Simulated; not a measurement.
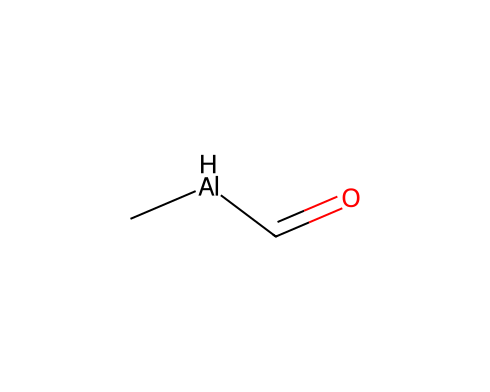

2D structure.

Write the SMILES.

Answer. [CH3][AlH][CH]=O

Give the formula, hydrogens included.

Answer. C2H5AlO.

The parts below concern this one geometry. Atoms keep their numbers from picture to picture. The computed structure is the end point of a PBE0-D4/def2-TZVP optimisation.

## Electronic properties

Properties computed with RKS BHLYP-D4/def2-TZVPP.

What does the calculation give?

- HOMO energy (Kohn–Sham orbital): −7.79 eV
- LUMO energy (Kohn–Sham orbital): −1.35 eV
- HOMO–LUMO gap: 6.44 eV
- dispersion correction: −16.7 kJ/mol

## Charges

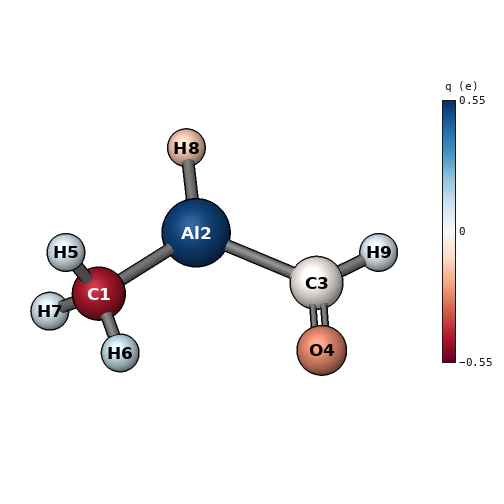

Atoms are coloured by their Mulliken charges. Level of theory: RKS B3LYP-D4/def2-TZVPP.

Which atom carries the highest charge (most positive or least negative)?

Answer. Al2 (0.51 e).

And the lowest?

Answer. C1 (−0.45 e).

List the Mulliken charges.

```
atom  value (e)
  C1      −0.45
 Al2       0.51
  C3      −0.03
  O4      −0.26
  H5       0.09
  H6       0.12
  H7       0.09
  H8      −0.14
  H9       0.06
```

## Dipole moment

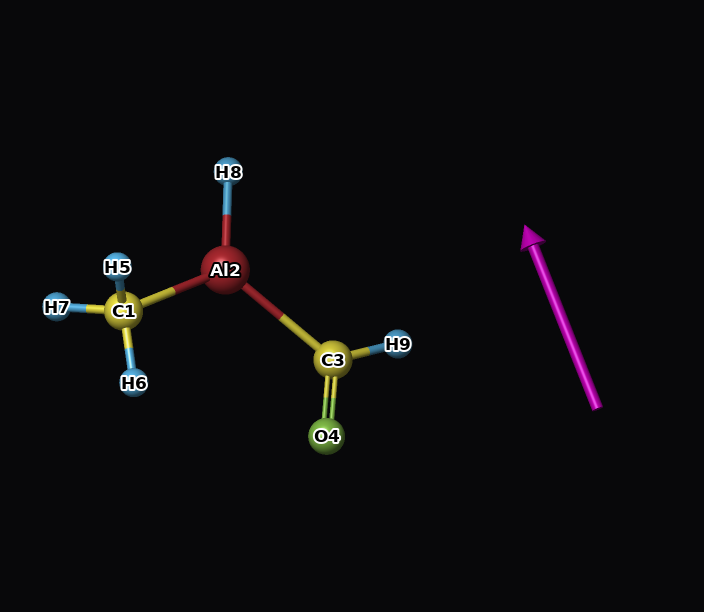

The arrow beside the molecule shows the direction of the dipole moment, from the negative to the positive end (its length means nothing). Level of theory: RKS PBE-D4/def2-TZVPP.

How large is the dipole moment?

Answer. 1.63 D; it points from the side of O4 to the side of H8 (the outermost atoms at the two ends).

Mulliken values depend strongly on the basis set and can even reverse the polarity of a bond.

Wall times with 9 atoms in the input: PBE-D4/def2-TZVPP single point, 2.8 s; BHLYP-D4/def2-TZVPP single point, 3 s; B3LYP-D4/def2-TZVPP single point, 4.5 s; PBE0-D4/def2-TZVP relaxation, 34 s. They ran on 2 threads of Arm Neoverse V1. Launch command: `dft run in.yaml --threads 2 --pin off --events-out ev --progress --plain --max-ram 4352MiB`. Each time covers all that its run computed. The hosts were shared, so the times are rough. The program was a development build.
